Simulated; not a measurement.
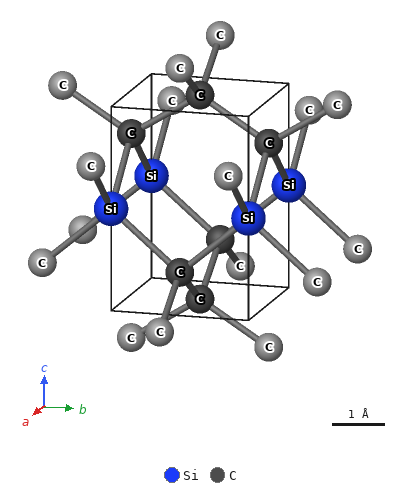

*The structure as given in the input (ball-and-stick view of the cell of the calculation, seen slightly off an axis; neighbours outside the cell are drawn fainter).*

Near neighbours in the crystal (not all of them lie inside the picture): Si has 4 C at 1.83 Å; C has 4 C at 1.65 Å; C has 2 C at 1.65 Å and 2 Si at 1.83 Å.

# SiC$_{3}$: single-point calculation

System: SiC$_{3}$ (P-4m2, 4 atoms in the cell).
Method: DFT, PBE, plane waves, PAW.

The structure was made by a generator, so it may or may not be a known phase.

The input
```yaml
crystal:
  lattice:
    - [2.8025631107, 0.0, 0.0]
    - [0.0, 2.8025631107, 0.0]
    - [0.0, 0.0, 4.1122874905]
  atoms:
    - { symbol: si, position: [0.0, 0.0, 0.5] }
    - { symbol: C, position: [0.5, 0.5, 0.0] }
    - { symbol: C, position: [0.5, 0.0, 0.7880850189] }
    - { symbol: C, position: [0.0, 0.5, 0.2119149811] }
basis:
  ecutwfc: 420
kpoints:
  mp_grid: { grid: [10, 10, 8] }
hamiltonian:
  xc: pbe
scf:
  occupations: { method: gaussian, width: 0.02 }
  max_iter: 50
output:
  forces: true
  eigenvalues: true
  stress: true
```

Run on 1 thread of AMD EPYC (Zen 5), 24 GiB of memory available, shared host.

Launch command:
```bash
dft run input.yaml --threads 1 --pin off --max-ram 2560MiB --backend cpu --events-out ev --progress --plain --runs-dir out
```

What the program printed
```
Error: YAML parse error: error: line 7 column 17: `si` is not an element symbol (H … Og, case-exact)
 --> <input>:7:17
  |
5 |     - [0.0, 0.0, 4.1122874905]
6 |   atoms:
7 |     - { symbol: si, position: [0.0, 0.0, 0.5] }
  |                 ^ `si` is not an element symbol (H … Og, case-exact)
8 |     - { symbol: C, position: [0.5, 0.5, 0.0] }
9 |     - { symbol: C, position: [0.5, 0.0, 0.7880850189] }
  |
```

Outcome

```tsv
quantity	value
outcome	refused by the program
space group (tolerance 0.01 Å)	P-4m2 (115)
```

What went wrong

The input was spoiled on purpose: an unknown element (`crystal.atoms[0].symbol`). The program refused the input: “YAML parse error: error: line 7 column 17: `si` is not an element symbol (H … Og, case-exact) --> <input>:7:17 | 5 | - [0.0, 0.0, 4.1122874905] 6 | atoms: 7 | - { symbol: si, position: [0.0, 0.0, 0.5] } | ^ `si` is not an element symbol (H … Og, case-exact) 8 | - { symbol: C, position: [0.5, 0.5, 0.0] } 9 | - { …”

The run behind this (4 atoms in its input) lasted 0.02 s of wall time on one thread of AMD EPYC 9B45 (Zen 5). The machine was shared, and the program was a development build.
